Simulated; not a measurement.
# Run report: CH$_{7}$AlS, geometry relaxation

- system: CH$_{7}$AlS
- method: RKS r2SCAN-D4/6-31G*

The input holds or restrains some coordinates. It belongs to a series of runs on one base structure; here: pulled along the bonds that form and break, towards end A. Figures and captions count atoms from 1; the log counts them from 0 in places.

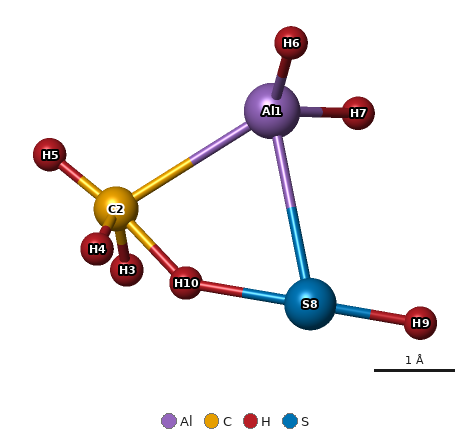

The structure as given in the input (ball-and-stick view, seen at a tilt; atoms are numbered from 1 in the order of the input). Sticks mark near contacts. Bond lengths as drawn: Al–C 2.32 Å, Al–H 1.56 Å, Al–S 2.56 Å, C–H 1.11 to 1.35 Å and H–S 1.40 to 1.65 Å.

**The input**
```yaml
crystal:
  periodic: [false, false, false]
  atoms:
    - { symbol: Al, position_ang: [0.0, 0.0, 0.0] }
    - { symbol: C, position_ang: [0.0, 0.0, 2.32] }
    - { symbol: H, position_ang: [-0.9996, -0.3092, 2.6905] }
    - { symbol: H, position_ang: [0.7676, -0.7111, 2.6905] }
    - { symbol: H, position_ang: [0.232, 1.0203, 2.6905] }
    - { symbol: H, position_ang: [1.351, 0.0, -0.78] }
    - { symbol: H, position_ang: [-1.351, 0.0, -0.78] }
    - { symbol: S, position_ang: [-0.3279, -2.4072, 0.8072] }
    - { symbol: H, position_ang: [-0.8871, -3.1733, -0.2225] }
    - { symbol: H, position_ang: [-0.1781, -1.3077, 2.0282] }
basis:
  gaussian: { orbitals: "6-31G*" }
hamiltonian:
  xc: r2scan
  dispersion: d4
relax:
  f_tol: 0.15
  max_steps: 25
  restrain:
    - { distance: [0, 7], at: 3.46, k: 30.0 }
    - { distance: [9, 1], at: 2.31, k: 30.0 }
    - { distance: [0, 1], at: 1.97, k: 30.0 }
    - { distance: [9, 7], at: 1.4, k: 30.0 }
output:
  orbitals: {}
```

Hardware: 1 thread of Arm Neoverse V1, 24 GiB of memory available, shared host.

Command:
```bash
dft run input.yaml --threads 1 --pin off --max-ram 2048MiB --backend cpu --events-out ev --progress --plain --runs-dir out
```

**What the program printed**
```
The last accepted step is kept in [file] (removed where the run ends without a failure and the disk answers)
Engine: dft, aarch64-unknown-linux-gnu
Functional definition: r2SCAN
  parameter k0 = 0.174
  parameter k1 = 0.065
  parameter a1 = 4.9479
  exchange = r2scan_x(k0 = k0, k1 = k1, a1 = a1)
  correlation = r2scan_c
905 factors; their error is unknown
mean field evaluation 1: about -18572.1926 eV, gradient 4.2e1 eV
mean field evaluation 2: about -18567.8017 eV, gradient 5.5e1 eV
mean field evaluation 4: about -18576.7279 eV, gradient 2.8e0 eV
mean field evaluation 8: about -18576.7525 eV, gradient 3.7e-2 eV
mean field evaluation 16: about -18576.7154 eV, gradient 1.8e-5 eV
mean field -18576.71542044 eV, -682.6816999512 hartree, gradient 1.9e-5 eV, S^2 0.000000; 0 other end points of the search recorded, 0 dependent functions left out
the calculation of the forces begins
reference -18576.71543285 eV, -682.6817004073 hartree; 21, 21 occupied and 46, 46 virtual orbitals, 905 factors
relax step   1: F+E_penalty+E_count = -18576.75969768 eV  Δ(F+E_penalty+E_count) = +0.000e0 eV  max|allowed force component| = 2.047e0 eV/Å  E_restraint = 28.70038144 eV  max|allowed force component, restraints' pulls added| = 3.254e1 eV/Å  Δτ_max = 0.0000 Å  (27 SCF iters, accepted)
  distance Al 0 - S 7 = 2.5600 Å
  distance H 9 - C 1 = 1.3516 Å
  distance Al 0 - C 1 = 2.3200 Å
  distance H 9 - S 7 = 1.6499 Å
these checks for a lower state are left out or cut short: starts, cluster_reference, orbital_swaps, neighbouring_geometries, increment
905 factors; their error is unknown
mean field -18576.57629149 eV, -682.6765870567 hartree, gradient 2.2e-5 eV, S^2 0.000000; 0 other end points of the search recorded, 0 dependent functions left out
[... from here on the field's lines of each further geometry are left out, up to the last ...]
relax step   2: F+E_penalty+E_count = -18576.62039217 eV  Δ(F+E_penalty+E_count) = +1.393e-1 eV  max|allowed force component| = 2.985e0 eV/Å  E_restraint = 13.58295888 eV  max|allowed force component, restraints' pulls added| = 2.271e1 eV/Å  Δτ_max = 0.1949 Å  (34 SCF iters, accepted)
relax step   3: F+E_penalty+E_count = -18576.85106985 eV  Δ(F+E_penalty+E_count) = -2.307e-1 eV  max|allowed force component| = 5.037e0 eV/Å  E_restraint = 4.56443794 eV  max|allowed force component, restraints' pulls added| = 1.220e1 eV/Å  Δτ_max = 0.1948 Å  (33 SCF iters, accepted)
relax step   4: F+E_penalty+E_count = -18577.79993913 eV  Δ(F+E_penalty+E_count) = -9.489e-1 eV  max|allowed force component| = 3.918e0 eV/Å  E_restraint = 0.74979671 eV  max|allowed force component, restraints' pulls added| = 5.794e0 eV/Å  Δτ_max = 0.1948 Å  (28 SCF iters, accepted)
relax step   5: F+E_penalty+E_count = -18578.93853332 eV  Δ(F+E_penalty+E_count) = -1.139e0 eV  max|allowed force component| = 1.834e0 eV/Å  E_restraint = 0.03173293 eV  max|allowed force component, restraints' pulls added| = 1.963e0 eV/Å  Δτ_max = 0.1931 Å  (25 SCF iters, accepted)
relax step   6: F+E_penalty+E_count = -18579.39890253 eV  Δ(F+E_penalty+E_count) = -4.604e-1 eV  max|allowed force component| = 1.225e0 eV/Å  E_restraint = 0.00642763 eV  max|allowed force component, restraints' pulls added| = 9.964e-1 eV/Å  Δτ_max = 0.1947 Å  (27 SCF iters, accepted)
relax step   7: F+E_penalty+E_count = -18579.46118762 eV  Δ(F+E_penalty+E_count) = -6.229e-2 eV  max|allowed force component| = 8.926e-1 eV/Å  E_restraint = 0.00677442 eV  max|allowed force component, restraints' pulls added| = 2.681e-1 eV/Å  Δτ_max = 0.1486 Å  (26 SCF iters, accepted)
relax step   8: F+E_penalty+E_count = -18579.50473313 eV  Δ(F+E_penalty+E_count) = -4.355e-2 eV  max|allowed force component| = 7.960e-1 eV/Å  E_restraint = 0.00752258 eV  max|allowed force component, restraints' pulls added| = 1.248e-1 eV/Å  Δτ_max = 0.2000 Å  (27 SCF iters, accepted)
relax step   9: F+E_penalty+E_count = -18579.50462300 eV  Δ(F+E_penalty+E_count) = +1.101e-4 eV  max|allowed force component| = 9.262e-1 eV/Å  E_restraint = 0.00567153 eV  max|allowed force component, restraints' pulls added| = 7.174e-1 eV/Å  Δτ_max = 0.1950 Å  (27 SCF iters, accepted)
the calculation of the forces begins
reference -18579.48211604 eV, -682.7833741393 hartree; 21, 21 occupied and 46, 46 virtual orbitals, 905 factors
relax step  10: F+E_penalty+E_count = -18579.52406407 eV  Δ(F+E_penalty+E_count) = -1.944e-2 eV  max|allowed force component| = 7.332e-1 eV/Å  E_restraint = 0.00877517 eV  max|allowed force component, restraints' pulls added| = 5.946e-2 eV/Å  Δτ_max = 0.1159 Å  (26 SCF iters, accepted)
  distance Al 0 - S 7 = 3.4497 Å
  distance H 9 - C 1 = 2.3204 Å
  distance Al 0 - C 1 = 1.9710 Å
  distance H 9 - S 7 = 1.3808 Å
905 factors; their error is unknown
mean field evaluation 96: about -18579.4821 eV, gradient 8.3e-4 eV
```

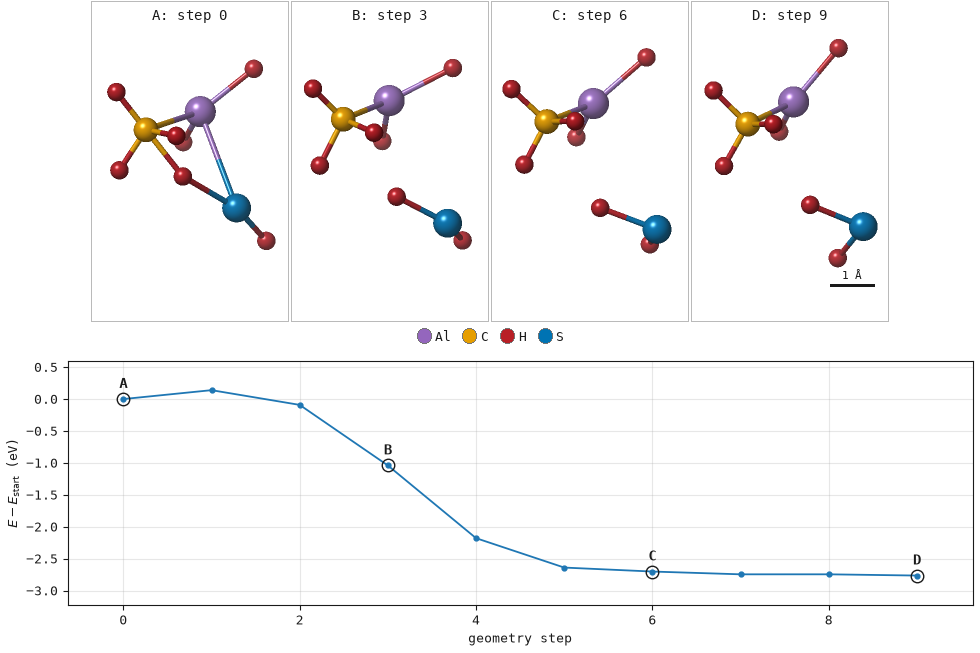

Frames of the restrained relaxation (ball-and-stick view, seen at a tilt) above the curves, on which the letters mark them (the first geometry is step 0 here and step 1 in the log).

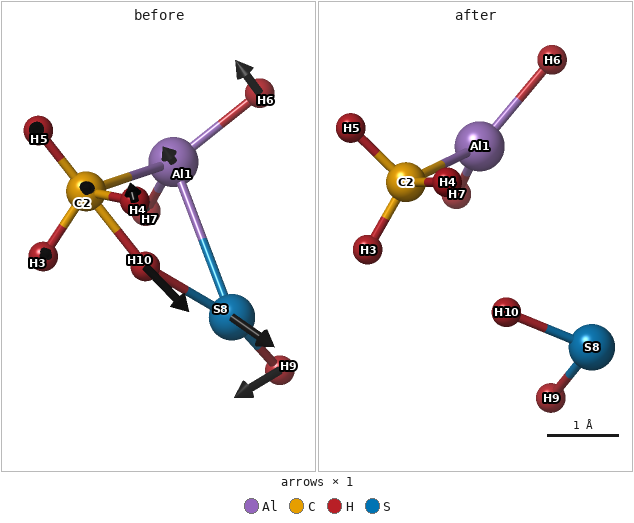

Before (left) and after (right) the restrained relaxation, at one scale (ball-and-stick view, seen at a tilt). The black arrows give the displacements, at true length. Over 9 geometry steps the energy falls by 2.764 eV. Largest force component: 2 eV/Å at the start, 0.73 eV/Å at the end. The largest move after the best rigid fit is that of H10, 0.91 Å. By element the largest moves are H 0.91 Å, S 0.78 Å, Al 0.30 Å, C 0.24 Å. Among the contacts that change: C2–H10 1.352 → 2.320 Å, Al1–S8 2.560 → 3.450 Å, Al1–C2 2.320 → 1.971 Å, S8–H10 1.650 → 1.381 Å. Bonds break: Al1–S8 (2.56 → 3.45 Å). Among the angles that change: H9–S8–H10 161.0° → 93.1°, Al1–C2–H3 109.5° → 115.0°, Al1–C2–H4 109.5° → 114.1°. (Atoms are counted from 1 in the order of the input.)

```
mean field -18579.48210291 eV, -682.7833736568 hartree, gradient 2.0e-5 eV, S^2 0.000000; 1 other end points of the search recorded, 0 dependent functions left out
the calculation of the forces begins
reference -18579.48211604 eV, -682.7833741393 hartree; 21, 21 occupied and 46, 46 virtual orbitals, 905 factors
Total energy: -18579.52407720 eV, -682.7849161832 hartree
Atom 0 at     0.129480     0.222093     0.143296 Å, force     0.007114    -0.240361     0.015806 eV/Å
Atom 1 at     0.007923     0.123715     2.108126 Å, force     0.016009     0.285819     0.043765 eV/Å
Atom 2 at    -0.950453    -0.247849     2.495923 Å, force     0.007475    -0.017786    -0.015536 eV/Å
Atom 3 at     0.823008    -0.440777     2.579812 Å, force     0.014602    -0.016736    -0.005384 eV/Å
Atom 4 at     0.105105     1.147448     2.507561 Å, force    -0.003593     0.000260     0.011974 eV/Å
Atom 5 at     1.535405     0.505904    -0.555958 Å, force    -0.001494    -0.019978     0.020119 eV/Å
Atom 6 at    -1.203292     0.224387    -0.734916 Å, force    -0.023918    -0.006845    -0.000397 eV/Å
Atom 7 at    -0.124973    -3.156942     0.789914 Å, force    -0.052869     0.720565     0.321169 eV/Å
Atom 8 at    -1.417343    -3.124528     0.401085 Å, force     0.033743     0.028257     0.039841 eV/Å
Atom 9 at    -0.297959    -2.141650     1.709557 Å, force     0.002931    -0.733196    -0.431358 eV/Å
Dipole moment:    -0.247797     0.025130     0.257016 e Å
```

**Trajectory as extended XYZ (Å, eV, eV/Å), 10 frames, from step=1 to step=10**
```
10
Properties=species:S:1:pos:R:3:forces:R:3 step=1 energy=-18576.75970
Al    0.0000    0.0000    0.0000   -0.2040  -2.0475   1.6262
C     0.0000    0.0000    2.3200   -0.6727  -0.3816  -1.4388
H    -0.9996   -0.3092    2.6905    0.1073   0.8783   0.5843
H     0.7676   -0.7111    2.6905    0.5905   0.6697   0.9811
H     0.2320    1.0203    2.6905    0.1298  -0.6370  -0.0491
H     1.3510    0.0000   -0.7800    0.5115   0.4350   0.0359
H    -1.3510    0.0000   -0.7800   -0.5153   0.6521  -0.0063
S    -0.3279   -2.4072    0.8072    1.1527  -0.4656  -1.6679
H    -0.8871   -3.1733   -0.2225   -0.2147   0.6272   1.2990
H    -0.1781   -1.3077    2.0282   -0.8851   0.2693  -1.3643
10
Properties=species:S:1:pos:R:3:forces:R:3 step=2 energy=-18576.62039
Al    0.0174    0.1499    0.0377   -0.2992  -1.8484   1.6051
C     0.0105    0.1009    2.2704   -0.9153  -2.9846  -1.2863
H    -0.9855   -0.2881    2.6889    0.7461   1.2788  -0.3595
H     0.7606   -0.6843    2.6897   -0.1791   1.4102  -0.2894
H     0.2379    1.0398    2.6977    0.4235   1.1153   0.9763
H     1.3559    0.0066   -0.7783    0.3295   0.4061   0.0648
H    -1.3514    0.0090   -0.7765   -0.0773   0.4839   0.2220
S    -0.3323   -2.5615    0.8765    2.3758  -0.6191  -0.1072
H    -0.8945   -3.1752   -0.2171   -0.9360   0.9913   0.8541
H    -0.2117   -1.4853    1.9554   -1.4680  -0.2336  -1.6799
10
Properties=species:S:1:pos:R:3:forces:R:3 step=3 energy=-18576.85107
Al    0.0299    0.2666    0.0838   -0.2914  -1.6981   0.9371
C     0.0210    0.2046    2.2182   -1.0551  -5.0368  -0.6008
H    -0.9686   -0.2673    2.6732    1.1717   1.6907  -0.9858
H     0.7496   -0.6578    2.6715   -0.5902   2.1375  -1.1210
H     0.2463    1.0716    2.7210    0.5646   2.2700   1.5972
H     1.3566    0.0115   -0.7759    0.0620   0.4798   0.2132
H    -1.3475    0.0135   -0.7708    0.2863   0.4997   0.4386
S    -0.3068   -2.7065    0.9299    2.7161  -1.7303   0.6408
H    -0.9135   -3.1576   -0.2103   -1.1242   1.5693   0.6241
H    -0.2601   -1.6668    1.9038   -1.7398  -0.1820  -1.7434
10
Properties=species:S:1:pos:R:3:forces:R:3 step=4 energy=-18577.79994
Al    0.0334    0.3323    0.1334   -0.1510  -1.6159   0.0492
C     0.0285    0.2592    2.1763   -0.6071  -3.9184   0.9452
H    -0.9438   -0.2255    2.6407    1.0060   1.5662  -1.0697
H     0.7381   -0.6054    2.6342   -0.5369   2.0867  -1.3126
H     0.2557    1.1176    2.7537    0.2004   1.1782   0.7150
H     1.3528    0.0259   -0.7662   -0.1312   0.5452   0.3749
H    -1.3359    0.0267   -0.7566    0.4009   0.5180   0.5717
S    -0.2453   -2.8862    0.9730    1.8629  -1.8766   0.2330
H    -0.9446   -3.1082   -0.1998   -0.5855   1.5889   1.0337
H    -0.3320   -1.8246    1.8557   -1.4585  -0.0723  -1.5404
10
Properties=species:S:1:pos:R:3:forces:R:3 step=5 energy=-18578.93853
Al    0.0317    0.2910    0.1784    0.0556  -1.0035  -0.3569
C     0.0349    0.2595    2.1744   -0.3223  -1.8339   0.8900
H    -0.9321   -0.1584    2.6004    0.4678   0.7958  -0.5701
H     0.7506   -0.5316    2.5831   -0.1951   1.0211  -0.7280
H     0.2553    1.1442    2.7615    0.0388   0.5070   0.0330
H     1.3488    0.0600   -0.7400   -0.1097   0.3993   0.3680
H    -1.3211    0.0572   -0.7206    0.2242   0.3194   0.4906
S    -0.1558   -3.0568    0.9862    0.1932   0.0091  -0.0792
H    -0.9697   -3.0264   -0.1436    0.1904   0.7018   1.1999
H    -0.4358   -1.9270    1.7645   -0.5430  -0.9161  -1.2474
10
Properties=species:S:1:pos:R:3:forces:R:3 step=6 energy=-18579.39890
Al    0.0563    0.1993    0.1898    0.0295  -0.2723  -0.1376
C     0.0273    0.2047    2.1639    0.0814   0.2972   0.2579
H    -0.9400   -0.1245    2.5710   -0.0200   0.0015  -0.0322
H     0.7945   -0.4829    2.5434    0.0649  -0.0102   0.0392
H     0.2368    1.1661    2.6713   -0.0397  -0.0987  -0.3126
H     1.4096    0.1583   -0.6729   -0.0961   0.1470   0.1529
H    -1.3419    0.1119   -0.6108    0.1352   0.0361   0.1113
S    -0.0984   -3.1544    0.9903   -0.5332   1.2251   0.1669
H    -0.9899   -2.9827   -0.0171    0.0815  -0.1683   0.1128
H    -0.5474   -1.9839    1.6155    0.2965  -1.1575  -0.3585
10
Properties=species:S:1:pos:R:3:forces:R:3 step=7 energy=-18579.46119
Al    0.0986    0.1971    0.1742    0.0152  -0.2549   0.0046
C     0.0410    0.1725    2.1448    0.2581   0.2555   0.3011
H    -0.8962   -0.2579    2.5394    0.1457   0.0950  -0.0012
H     0.8953   -0.4036    2.5524   -0.2681   0.1297  -0.0505
H     0.1207    1.1797    2.6052   -0.0399  -0.2391  -0.2075
H     1.4687    0.2746   -0.6473   -0.0654   0.0838   0.0732
H    -1.2998    0.1374   -0.6065    0.0548   0.0037  -0.0221
S    -0.1423   -3.1470    0.9782   -0.2930   0.8761   0.1127
H    -1.1173   -3.0263    0.0458    0.0479  -0.0572   0.1427
H    -0.5617   -2.0145    1.6581    0.1448  -0.8926  -0.3531
10
Properties=species:S:1:pos:R:3:forces:R:3 step=8 energy=-18579.50473
Al    0.1194    0.2053    0.1700    0.0064  -0.3533  -0.0183
C     0.0438    0.1461    2.1376    0.0627   0.2846   0.1162
H    -0.9044   -0.2390    2.5429    0.0599   0.0190  -0.0134
H     0.8755   -0.4164    2.5908   -0.0908   0.0582  -0.0542
H     0.1316    1.1733    2.5337    0.0112  -0.0604   0.0013
H     1.4917    0.4477   -0.6055   -0.0039   0.0484   0.0414
H    -1.2436    0.0888   -0.6604    0.0103   0.0292   0.0095
S    -0.1437   -3.1562    0.9008   -0.2338   0.7900   0.1841
H    -1.2739   -3.0743    0.1606    0.0828  -0.0197   0.1061
H    -0.4894   -2.0634    1.6738    0.0953  -0.7960  -0.3727
10
Properties=species:S:1:pos:R:3:forces:R:3 step=9 energy=-18579.50462
Al    0.1386    0.2078    0.1415    0.0125  -0.1788   0.0321
C     0.0307    0.1223    2.1088   -0.0344   0.2810  -0.0080
H    -0.9331   -0.2255    2.5053   -0.0084  -0.0298  -0.0278
H     0.8310   -0.4644    2.5746    0.0700  -0.0121   0.0245
H     0.1506    1.1446    2.5020    0.0339   0.0246   0.0354
H     1.5228    0.5968   -0.5663   -0.0810  -0.0722   0.0431
H    -1.2092    0.1279   -0.7164    0.0319  -0.0158  -0.0081
S    -0.1248   -3.1566    0.8469   -0.7480   0.9262   0.2088
H    -1.3899   -3.1148    0.3121    0.5805  -0.0351   0.2407
H    -0.4097   -2.1263    1.7360    0.1430  -0.8881  -0.5408
10
Properties=species:S:1:pos:R:3:forces:R:3 step=10 energy=-18579.52406
Al    0.1295    0.2221    0.1433    0.0071  -0.2404   0.0158
C     0.0079    0.1237    2.1081    0.0160   0.2858   0.0438
H    -0.9505   -0.2478    2.4959    0.0075  -0.0178  -0.0155
H     0.8230   -0.4408    2.5798    0.0146  -0.0167  -0.0054
H     0.1051    1.1474    2.5076   -0.0036   0.0003   0.0120
H     1.5354    0.5059   -0.5560   -0.0015  -0.0200   0.0201
H    -1.2033    0.2244   -0.7349   -0.0239  -0.0068  -0.0004
S    -0.1250   -3.1569    0.7899   -0.0529   0.7206   0.3212
H    -1.4173   -3.1245    0.4011    0.0337   0.0283   0.0398
H    -0.2980   -2.1416    1.7096    0.0029  -0.7332  -0.4314
```

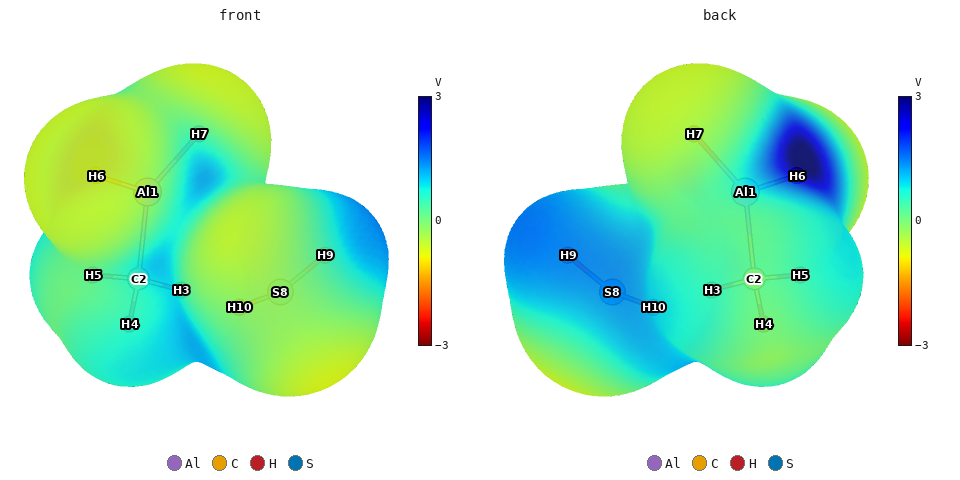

The molecular electrostatic potential painted on the density surface at 0.002 e/bohr³, seen at a tilt and from behind; the colour scale runs from red (negative) to blue (positive).

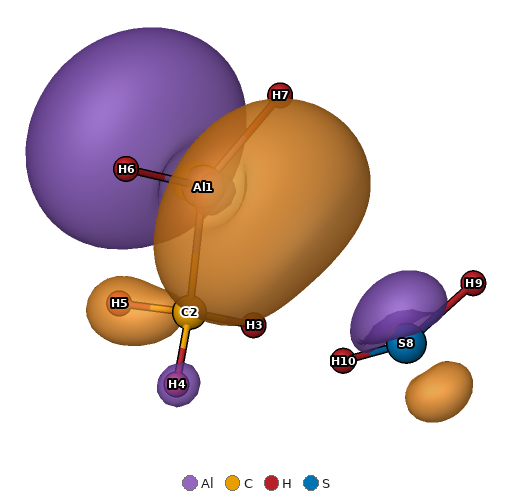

One frontier orbital at ±0.1 Å⁻³ᐟ² (orange and purple are the two phases), seen at a tilt. The LUMO, at −1.34 eV. It lies mainly on Al1 (70 %).

**Summary**

```json
{"quantity": "outcome", "value": "converged under the restraints of the input"}
{"quantity": "total energy", "value": "−18579.5241 eV"}
{"quantity": "mean-field energy", "value": "−18579.4821 eV"}
{"quantity": "largest force (length of the vector) at the end, held atoms and coordinates included", "value": "0.851 eV/Å"}
{"quantity": "wall time", "value": "48 s"}
{"quantity": "peak memory", "value": "0.15 GiB"}
```
